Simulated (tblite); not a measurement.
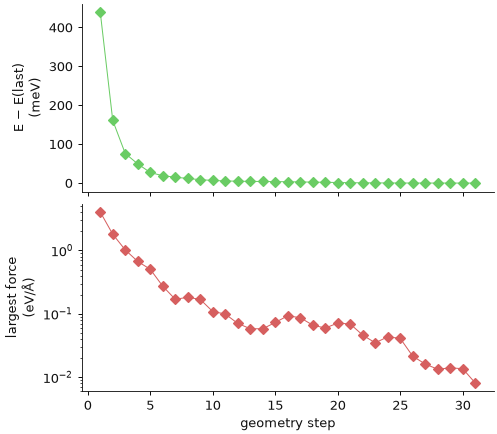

History of a geometry optimisation.

- system: C₅H₄BrOP (SMILES C=Cc1pcoc1Br)
- method: GFN2-xTB geometry optimisation, gas phase in tblite 0.8.0

Question: How did it end, and what did it gain?

Answer: The optimisation met its thresholds at geometry 31, counting the start as the first. The energy fell by about 440 meV from the first step to the last. The largest force goes from about 4 eV/Å at the start to 8 × 10⁻³ eV/Å at the end.

Timing: the GFN2-xTB geometry optimisation behind this (12 atoms in its input) took 0.24 s of wall time on one thread of Intel Xeon Platinum 8488C, with a peak memory of 0.18 GiB. The host was shared with other jobs.
